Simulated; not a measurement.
# Lattice dynamics of Li2TeO (built on the sites of a database entry of LiO)

How does Li2TeO (built on the sites of a database entry of LiO) vibrate, and is this structure a minimum?

Program: an electronic-structure code. Level of theory: DFT PBEsol, scalar-relativistic, plane waves, norm-conserving pseudopotentials. Results are calculated unless marked as measured.

The structure was built from a prototype and need not be the compound's stable phase.

## (1) The structure

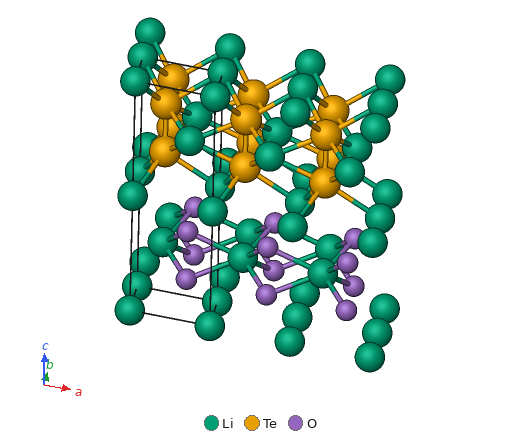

Start, viewed slightly off an axis; lithium teal, tellurium orange, oxygen purple. 3×2×1 cells are drawn. Bonds to atoms that aren't drawn are left out. Some periodic images of atoms are drawn too.

## (2) Rough relaxation

The start is far from rest, so a relaxation with loose tolerances brings it close first.

input.yaml reads:

```yaml
crystal:
  lattice:
    - [3.51948, 0.0, 0.0]
    - [-1.75974, 3.04796, 0.0]
    - [0.0, 0.0, 8.5918]
  atoms:
    - { symbol: Li, position: [0.3333333333, 0.6666666667, 0.25] }
    - { symbol: Li, position: [0.6666666667, 0.3333333333, 0.75] }
    - { symbol: Li, position: [0.0, 0.0, 0.0] }
    - { symbol: Li, position: [0.0, 0.0, 0.5] }
    - { symbol: Te, position: [0.3333333333, 0.6666666667, 0.8539] }
    - { symbol: O, position: [0.6666666667, 0.3333333333, 0.3539] }
    - { symbol: Te, position: [0.3333333333, 0.6666666667, 0.6461] }
    - { symbol: O, position: [0.6666666667, 0.3333333333, 0.1461] }
kpoints:
  mp_grid: { grid: [6, 6, 4] }
hamiltonian:
  xc: pbesol
  pseudopotentials: { kind: nc }
scf:
  occupations: { method: gaussian, width: 0.1 }
output:
  forces: true
  stress: true
  eigenvalues: true
relax:
  adjacent_minimum: "off"
  f_tol: 0.05
  max_steps: 80
  cell: { stress_tol: 0.5 }
```

Launch:

```bash
$ dft run input.yaml --threads 8 --pin off --max-ram 14336MiB --backend cpu --events-out ev --progress --plain --runs-dir out
```

Numbers of over 12 decimals in the logs are rounded to 6 here.

Log:

```text
The last accepted step is kept in <dir> (removed where the run ends without a failure and the disk answers)
Engine: dft, aarch64-unknown-linux-gnu
Pseudopotentials: kind: nc
Pseudopotential: Li, nc, valence charge 3, recommended cutoff 1006.821291 eV (normal), Li.nc.paw (PseudoDojo's, or run here from an input of PseudoDojo's: the run reads no file of this project's for it)
[...]
- [0.0, 0.0, 12.088397]
  atoms:
    - { symbol: Li, position: [0.333333, 0.666667, 0.25] }
    - { symbol: Li, position: [0.666667, 0.333333, 0.75] }
    - { symbol: Li, position: [0, 0, 0.100967] }
    - { symbol: Li, position: [0, 0, 0.399033] }
    - { symbol: Te, position: [0.333333, 0.666667, 0.925450] }
    - { symbol: O, position: [0.666667, 0.333333, 0.314700] }
    - { symbol: Te, position: [0.333333, 0.666667, 0.574550] }
    - { symbol: O, position: [0.666667, 0.333333, 0.185300] }
[key lines of the parts left out:]
SCF converged after 5 iterations
Free energy (F): -7372.311554 eV
Fermi energy:    8.018528 eV
P = ⅓ Tr σ = 0.0652 GPa (0.652 kbar)
```

It took 72 s on 8 threads of Arm Neoverse V2, shared host; peak memory 1.2 GiB; 9.1 min of CPU time.

Relaxation path:

```
step  energy less that of the first step (eV)  largest force component (eV/Å)  pressure (GPa)  volume (Å³)
   1                                   0.0000                         62.8654           88.55        92.17
   2                                 -14.4876                         13.2584           39.76        94.52
   3                                 -17.3941                          7.2529           22.70       102.99
   4                                 -19.7696                          3.2390           11.01       111.15
   5                                 -20.4548                          4.3137            5.51       122.46
   6                                 -20.8630                          0.6590           -0.15       125.80
   7                                 -20.9028                          0.5608            0.02       124.76
   8                                 -21.0393                          0.4269           -0.17       122.73
   9                                 -21.1450                          0.4843           -0.26       121.10
  10                                 -21.5731                          0.9340           -0.13       115.23
  11                                 -21.9661                          0.7970            0.57       108.06
  12                                 -21.6657                          1.2643            6.27       101.07
  13                                 -22.0504                          0.1135            0.09       107.66
  14                                 -22.0534                          0.0835            0.04       108.45
  15                                 -22.0544                          0.0237           -0.08       108.48
 16*                                 -22.4108                          0.2530            4.76       108.48
  17                                 -22.6590                          0.1556            1.31       114.30
  18                                 -22.7916                          0.2114            1.07       115.89
  19                                 -22.8215                          0.0618            0.07       117.95
  20                                 -22.8220                          0.0151            0.01       118.25
 21*                                 -22.8276                          0.0049            0.07       118.25
```

Relaxation steps marked * repeat the geometry before them on a plane-wave basis chosen anew for their cell, so energy and pressure can jump there. Relaxation step 12 was tried and not accepted.

Forces are held to the 12 operations that the run works with; a distortion that breaks them can't arise in this run.

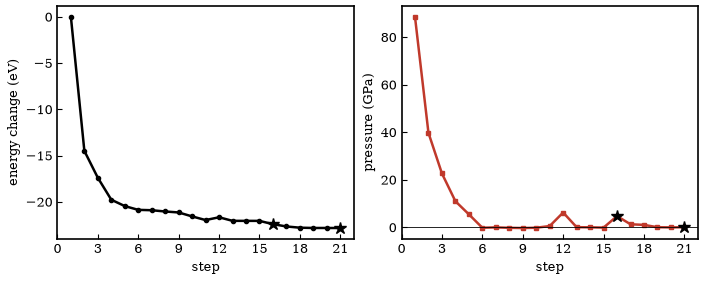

Energy and pressure along the relaxation. Stars mark steps on a basis chosen anew.

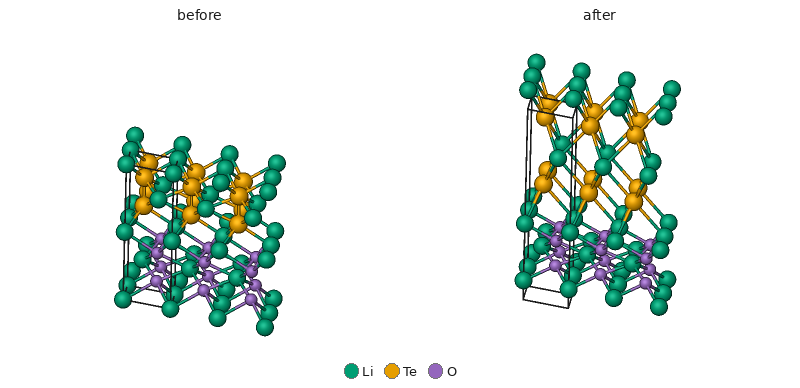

Before and after, at one scale. Bonds to atoms that aren't drawn are left out.

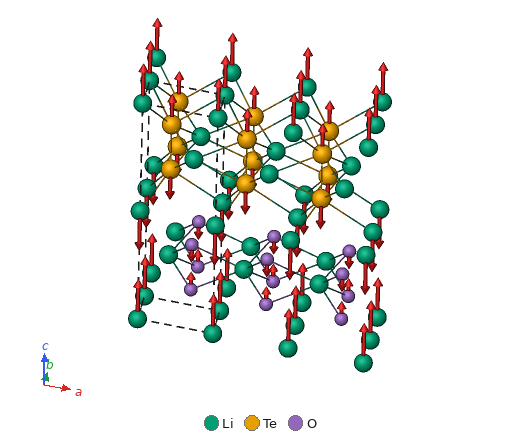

Displacements in the relaxation, scaled, measured against the changing cell; the longest in the cell stands for 1.22 Å. Bonds to atoms that aren't drawn are left out. 3×2×1 cells are drawn. Some periodic images of atoms are drawn too.

```
     cell as run  before   after   change
           a (Å)   3.519   3.361   -4.5 %
           b (Å)   3.519   3.361   -4.5 %
           c (Å)   8.592  12.088  +40.7 %
volume (Å³/atom)   11.52   14.78  +28.3 %
```

The atoms that moved most (Å, as changes of fractional coordinates times the final cell):

```
atom     dx     dy      dz  length
 Li3  0.000  0.000   1.221   1.221
 Li4  0.000  0.000  -1.221   1.221
 Te5  0.000  0.000   0.865   0.865
 Te7  0.000  0.000  -0.865   0.865
  O6  0.000  0.000  -0.474   0.474
  O8  0.000  0.000   0.474   0.474
```

Numbers from this step:

```
pressure          : 0.06522 GPa
volume per atom   : 14.78 Å³
gap on the k-mesh : 0 eV
```

In this step the volume went from 11.52 to 14.78 Å³/atom.

## (3) Bringing the structure to rest

Harmonic phonons are second derivatives at a point where the forces vanish, and they are wanted at zero stress, so atoms and cell are relaxed first.

input.yaml reads:

```yaml
crystal:
  lattice:
    - [3.3608561283, 0.0, 0.0]
    - [-1.6804280641, 2.9105867856, 0.0]
    - [0.0, 0.0, 12.0883969598]
  atoms:
    - { symbol: Li, position: [0.3333333333, 0.6666666667, 0.25] }
    - { symbol: Li, position: [0.6666666667, 0.3333333333, 0.75] }
    - { symbol: Li, position: [0.0, 0.0, 0.1009672492] }
    - { symbol: Li, position: [0.0, 0.0, 0.3990327508] }
    - { symbol: Te, position: [0.3333333333, 0.6666666667, 0.9254500215] }
    - { symbol: O, position: [0.6666666667, 0.3333333333, 0.3146996327] }
    - { symbol: Te, position: [0.3333333333, 0.6666666667, 0.5745499785] }
    - { symbol: O, position: [0.6666666667, 0.3333333333, 0.1853003673] }
kpoints:
  mp_grid: { grid: [12, 12, 4] }
hamiltonian:
  xc: pbesol
  pseudopotentials: { kind: nc }
scf:
  occupations: { method: gaussian, width: 0.1 }
output:
  forces: true
  stress: true
  eigenvalues: true
  write_density: true
  write_potential: true
  elf: true
  volumetric_format: npy
relax:
  adjacent_minimum: "off"
  f_tol: 0.005
  max_steps: 80
  cell: { stress_tol: 0.05 }
```

Log:

```text
[...]
Crystal: 8 atoms, lattice volume = 118.249 Å³
Basis set: ecut = 1142.878222 eV, 10387 PW (Γ), exchange–correlation on 80×80×270 points (8 copies of the dense FFT grid, shifted against one another)
Bands: 36, of which v1, the nominal top of the filled ones, is band 28 counted from 1 (27 counted from 0)
Symmetry: 12 space group operations
[...]
k-points: 57 of 576 (time reversal used)
[...]
SCF iter   1: F=—  HF=-7375.974883 eV  |F-HF|=—  |Δ(HF+E_count)|=         —  Δρ=1.14e-1  dr2=3.19e1  ethr=3.10e-3  ⟨swp⟩=8.0  Hψ=9616  notcnv=0  defer=29
[...]
SCF iter  13: F=-7372.341448 eV  HF=-7372.341448 eV  |F-HF|=5.69e-9  |Δ(HF+E_count)|=   4.41e-9  Δρ=3.48e-6  dr2=1.04e-8  ethr=1.79e-10  ⟨swp⟩=18.0  Hψ=15836  notcnv=0
SCF 1 converged in 13 iterations: F = -7372.341448 eV  dr2 = 1.04e-8
relax step   1: F+E_penalty+E_count = -7372.34144830 eV  Δ(F+E_penalty+E_count) = +0.000e0 eV  max|allowed force component| = 3.881e-2 eV/Å  Δτ_max = 0.0000 Å  P = -0.007 GPa  Ω = 118.249 Å³  (13 SCF iters, dr2 threshold 1.00e-7 eV, accepted)
Crystal: 8 atoms, lattice volume = 118.226 Å³
[...]
SCF iter   9: F=-7372.341397 eV  HF=-7372.341397 eV  |F-HF|=4.51e-10  |Δ(HF+E_count)|=   1.32e-8  Δρ=1.71e-6  dr2=3.99e-9  ethr=1.68e-10  ⟨swp⟩=10.1  Hψ=13286  notcnv=0
SCF 2 converged in 9 iterations: F = -7372.341397 eV  dr2 = 3.99e-9
relax step   2: F+E_penalty+E_count = -7372.34139651 eV  Δ(F+E_penalty+E_count) = +5.179e-5 eV  max|allowed force component| = 3.270e-2 eV/Å  Δτ_max = 0.0103 Å  P = +0.014 GPa  Ω = 118.226 Å³  energy of the carried Pulay correction = +3.830e-6 eV  (9 SCF iters, dr2 threshold 9.41e-8 eV, rejected (line search))
Crystal: 8 atoms, lattice volume = 118.269 Å³
Basis set: ecut = 1142.878222 eV, 10411 PW (Γ), exchange–correlation on 80×80×270 points (8 copies of the dense FFT grid, shifted against one another)
[...]
SCF iter  10: F=-7372.341606 eV  HF=-7372.341606 eV  |F-HF|=5.46e-12  |Δ(HF+E_count)|=  2.12e-10  Δρ=2.17e-7  dr2=6.37e-11  ethr=1.00e-12  ⟨swp⟩=5.4  Hψ=10363  notcnv=0
the search or the solves at the SCF's close seem to have found levels that the self-consistency loop had missed (the run counts 1). By its estimate they hold under 1e-12 electrons; where the run keeps them, the occupations were computed again with them
SCF 3 converged in 10 iterations: F = -7372.341606 eV  dr2 = 6.37e-11
relax step   3: F+E_penalty+E_count = -7372.34160584 eV  Δ(F+E_penalty+E_count) = -1.575e-4 eV  max|allowed force component| = 2.369e-2 eV/Å  Δτ_max = 0.0042 Å  P = +0.007 GPa  Ω = 118.269 Å³  energy of the carried Pulay correction = -3.224e-6 eV  (10 SCF iters, accepted)
[...]
relax step   4: F+E_penalty+E_count = -7372.34163463 eV  Δ(F+E_penalty+E_count) = -2.879e-5 eV  max|allowed force component| = 2.017e-2 eV/Å  Δτ_max = 0.0021 Å  P = +0.044 GPa  Ω = 118.284 Å³  energy of the carried Pulay correction = -5.642e-6 eV  (8 SCF iters, dr2 threshold 3.51e-8 eV, accepted)
[...]
relax step   5: F+E_penalty+E_count = -7372.34163100 eV  Δ(F+E_penalty+E_count) = +3.629e-6 eV  max|allowed force component| = 3.575e-3 eV/Å  Δτ_max = 0.0014 Å  P = -0.025 GPa  Ω = 118.401 Å³  energy of the carried Pulay correction = -2.462e-5 eV  (7 SCF iters, dr2 threshold 2.54e-8 eV, accepted)
[...]
SCF iter   1: F=—  HF=-7372.341517 eV  |F-HF|=—  |Δ(HF+E_count)|=         —  Δρ=3.06e-6  dr2=6.85e-9  ethr=1.57e-7  ⟨swp⟩=3.2  Hψ=15230  notcnv=0
eigensolver tolerance schedule: the retry pair's looser diagonalisation over-reported the residual by 12829.74 of it (diagonalisation noise at 1.85 of the residual, at the tolerance the schedule requests for it); recorded, not acted on — ethr = c·dr2/N_el stays at c = 1.0e-1
[...]
SCF iter   2: F=—  HF=-7372.341656 eV  |F-HF|=—  |Δ(HF+E_count)|=   1.39e-4  Δρ=1.69e-6  dr2=3.40e-9  ethr=1.22e-11  ⟨swp⟩=4.0  Hψ=5417  notcnv=0
[...]
SCF iter   5: F=-7372.341656 eV  HF=-7372.341656 eV  |F-HF|=4.37e-11  |Δ(HF+E_count)|=  4.18e-11  Δρ=2.76e-7  dr2=7.16e-11  ethr=1.00e-12  ⟨swp⟩=7.1  Hψ=10949  notcnv=0
SCF 6 converged in 5 iterations: F = -7372.341656 eV  dr2 = 7.16e-11
relax step   6: F+E_penalty+E_count = -7372.34165644 eV  Δ(F+E_penalty+E_count) = -2.544e-5 eV  max|allowed force component| = 3.563e-3 eV/Å  Δτ_max = 0.0000 Å  P = -0.025 GPa  Ω = 118.401 Å³  stress off target by 3.08e-2 GPa  SCF on the basis re-selected at this cell (its energy is not comparable with the rows above)  (5 SCF iters)
[...]
SCF converged after 5 iterations
Free energy (F): -7372.341656 eV
[...]
Internal energy: -7372.334267 eV  (E = F + TS)
E sigma→0 (E₀):  -7372.337962 eV
Entropy (-TS):   -0.007389 eV (-0.924 meV/atom)
Fermi energy:    8.160945 eV
[...]
--- Forces (eV/Å), atoms counted from 1 ---
  atom   1  Li     0.00000000     0.00000000     0.00000000
  atom   2  Li     0.00000000     0.00000000     0.00000000
  atom   3  Li    -0.00000000    -0.00000000     0.00356330
  atom   4  Li    -0.00000000    -0.00000000    -0.00356330
  atom   5  Te    -0.00000000     0.00000000    -0.00044321
  atom   6  O      0.00000000     0.00000000    -0.00354559
  atom   7  Te    -0.00000000    -0.00000000     0.00044321
  atom   8  O      0.00000000     0.00000000     0.00354559
  max |Σ_I F_I| component: 6.48e-17 eV/Å
--- Stress (GPa, compression-positive) ---
       -0.030790       0.000000       0.000000
       -0.000000      -0.030790       0.000000
        0.000000       0.000000      -0.012581
  P = ⅓ Tr σ = -0.0247 GPa (-0.247 kbar)
--- Band table (eV; the first three rows and the last of 57) ---
  k-point 0: bands = [... 24 lower, 5.4713, 8.9000, 10.0601, 10.5055, 10.5055, 10.6820, 10.6820, 11.2799, ... 4 higher]
  k-point 1: bands = [... 24 lower, 5.4713, 8.6428, 10.2812, 10.5067, 10.5067, 10.6807, 10.6807, 11.2252, ... 4 higher]
  k-point 2: bands = [... 24 lower, 5.4713, 8.4375, 10.4487, 10.5079, 10.5079, 10.6793, 10.6793, 11.1718, ... 4 higher]
  k-point 56: bands = [... 24 lower, 3.9703, 4.0173, 4.6589, 5.8259, 6.8333, 8.6781, 10.1897, 12.2172, ... 4 higher]
--- Relaxed structure (5 steps of the walk, 4 accepted, 1 SCFs on fresh bases) ---
[...]
cell:  # Å, volume = 118.4006 Å³
    - [3.361776, -2.8875505397780324e-11, 0.0]
    - [-1.680888, 2.911383, 0.0]
    - [0.0, 0.0, 12.097225]
  atoms:
    - { symbol: Li, position: [0.333333, 0.666667, 0.250000] }
    - { symbol: Li, position: [0.666667, 0.333333, 0.750000] }
    - { symbol: Li, position: [0, 0, 0.100484] }
    - { symbol: Li, position: [0, 0, 0.399516] }
    - { symbol: Te, position: [0.333333, 0.666667, 0.925076] }
    - { symbol: O, position: [0.666667, 0.333333, 0.314471] }
    - { symbol: Te, position: [0.333333, 0.666667, 0.574924] }
    - { symbol: O, position: [0.666667, 0.333333, 0.185529] }
```

The job ended after 72 s (8 threads; peak memory 1.5 GiB).

Relaxation path:

```
step  energy less that of the first step (eV)  largest force component (eV/Å)  pressure (GPa)  volume (Å³)
   1                                   0.0000                          0.0388           -0.01       118.25
   2                                   0.0001                          0.0327            0.01       118.23
   3                                  -0.0002                          0.0237            0.01       118.27
   4                                  -0.0002                          0.0202            0.04       118.28
   5                                  -0.0002                          0.0036           -0.03       118.40
  6*                                  -0.0002                          0.0036           -0.02       118.40
```

Relaxation steps marked * repeat the geometry before them on a plane-wave basis chosen anew for their cell, so energy and pressure can jump there. Relaxation step 2 was tried and not accepted.

Forces are held to the 12 operations that the run works with; a distortion that breaks them can't arise in this run.

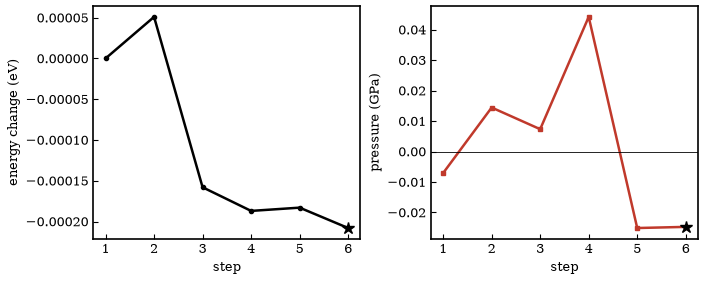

Energy and pressure along the relaxation. Stars mark steps on a basis chosen anew.

```
conventional cell, symmetrised  before   after  change
                         a (Å)   3.361   3.362  +0.0 %
                         b (Å)   3.361   3.362  +0.0 %
                         c (Å)  12.088  12.097  +0.1 %
              volume (Å³/atom)   14.78   14.80  +0.1 %
```

The relaxed structure:

```cif
data_structure
_symmetry_space_group_name_H-M 'P 1'
_symmetry_Int_Tables_number 1
_cell_length_a 3.3618
_cell_length_b 3.3618
_cell_length_c 12.0972
_cell_angle_alpha 90.000
_cell_angle_beta 90.000
_cell_angle_gamma 120.000
_cell_volume 118.40
loop_
_atom_site_label
_atom_site_type_symbol
_atom_site_fract_x
_atom_site_fract_y
_atom_site_fract_z
_atom_site_occupancy
Li1 Li 0.33333 0.66667 0.25000 1
Li2 Li 0.66667 0.33333 0.75000 1
Li3 Li 0.00000 0.00000 0.10048 1
Li4 Li 0.00000 0.00000 0.39952 1
Te5 Te 0.33333 0.66667 0.92508 1
O6 O 0.66667 0.33333 0.31447 1
Te7 Te 0.33333 0.66667 0.57492 1
O8 O 0.66667 0.33333 0.18553 1
```

This step gave:

* pressure: -0.02472 GPa
* volume per atom: 14.80 Å³

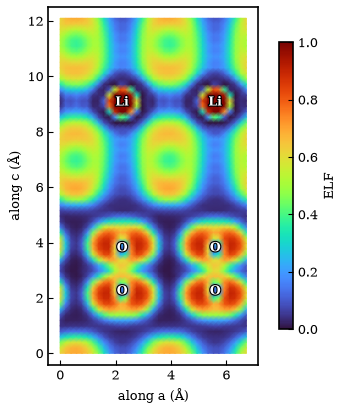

ELF in the ac plane at fractional y = 0.333, with atoms of Li and O within 0.2 Å of it. It is the smooth field of the valence electrons, not physical close to the nuclei.

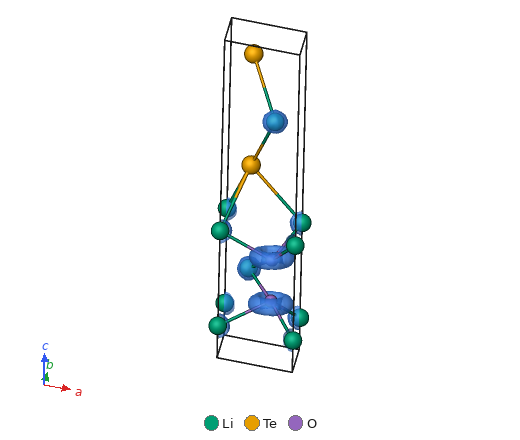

Surface of ELF = 0.85. Bonds to atoms that aren't drawn are left out.

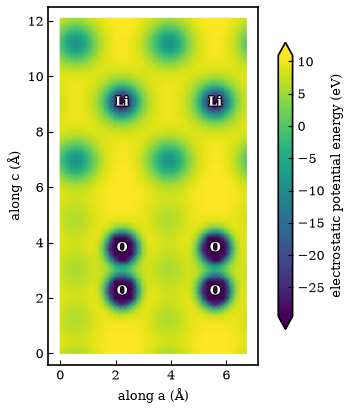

Electrostatic potential energy in the ac plane at fractional y = 0.333, with atoms of Li and O within 0.2 Å of it. With pseudopotentials it is smooth inside the atoms' cores, unlike the true potential.

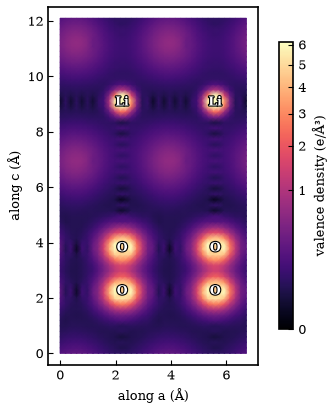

Valence density in the ac plane at fractional y = 0.333, with atoms of Li and O within 0.2 Å of it. It is the smooth field of the valence electrons, not physical close to the nuclei. The colour scale is stretched toward low values.

In this step the volume went from 14.78 to 14.80 Å³/atom.

## (4) Tight relaxation

Phonons need a cell at rest on their own settings, so the relaxation is repeated with tight tolerances on forces and stress, using the mesh and the filling of the phonon run that follows.

input.yaml reads:

```yaml
crystal:
  lattice:
    - [3.3617755751, 0.0, 0.0]
    - [-1.6808877875, 2.9113830499, 0.0]
    - [0.0, 0.0, 12.0972254868]
  atoms:
    - { symbol: Li, position: [0.3333333333, 0.6666666667, 0.25] }
    - { symbol: Li, position: [0.6666666667, 0.3333333333, 0.75] }
    - { symbol: Li, position: [0.0, 0.0, 0.1004843262] }
    - { symbol: Li, position: [0.0, 0.0, 0.3995156738] }
    - { symbol: Te, position: [0.3333333333, 0.6666666667, 0.9250758329] }
    - { symbol: O, position: [0.6666666667, 0.3333333333, 0.3144705611] }
    - { symbol: Te, position: [0.3333333333, 0.6666666667, 0.5749241671] }
    - { symbol: O, position: [0.6666666667, 0.3333333333, 0.1855294389] }
kpoints:
  mp_grid: { grid: [12, 12, 4] }
hamiltonian:
  xc: pbesol
  pseudopotentials: { kind: nc }
scf:
  occupations: { method: methfessel_paxton, width: 0.15 }
output:
  forces: true
  stress: true
  eigenvalues: true
relax:
  adjacent_minimum: "off"
  f_tol: 0.001
  max_steps: 60
  cell: { stress_tol: 0.01 }
```

Log:

```text
[...]
Crystal: 8 atoms, lattice volume = 118.401 Å³
Basis set: ecut = 1142.878222 eV, 10411 PW (Γ), exchange–correlation on 80×80×270 points (8 copies of the dense FFT grid, shifted against one another)
Bands: 36, of which v1, the nominal top of the filled ones, is band 28 counted from 1 (27 counted from 0)
Symmetry: 12 space group operations
[...]
- [0, 0, 12.096023]
  atoms:
    - { symbol: Li, position: [0.333333, 0.666667, 0.250000] }
    - { symbol: Li, position: [0.666667, 0.333333, 0.750000] }
    - { symbol: Li, position: [0, 0, 0.100516] }
    - { symbol: Li, position: [0, 0, 0.399484] }
    - { symbol: Te, position: [0.333333, 0.666667, 0.925077] }
    - { symbol: O, position: [0.666667, 0.333333, 0.314453] }
    - { symbol: Te, position: [0.333333, 0.666667, 0.574923] }
    - { symbol: O, position: [0.666667, 0.333333, 0.185547] }
[key lines of the parts left out:]
SCF converged after 6 iterations
Free energy (F): -7372.338558 eV
Fermi energy:    8.173082 eV
P = ⅓ Tr σ = 0.0016 GPa (0.016 kbar)
```

Elapsed: 56 s, on 8 threads; peak memory 1.5 GiB; 7.3 min of CPU time.

Little changed from the start: no atom moved by 0.005 Å and no cell edge by 0.1 %.

This step gave:

```
pressure        : 0.001591 GPa
volume per atom : 14.79 Å³
```

The largest force component left is 0.39 meV/Å and the pressure is 0.002 GPa, within the tolerances set. The cell now holds 14.79 Å³/atom.

(Continued in part 2 of 2.)

[Logs are printed without paths, hosts, clocks, repeated set-up lines and the standing remarks that a program may print on its own settings, such as how far it seeks lower states.]

[Hosts, paths, dates, database ids (printed as entryN), source tags and the programs' standing remarks are cut or masked in the printed files.]
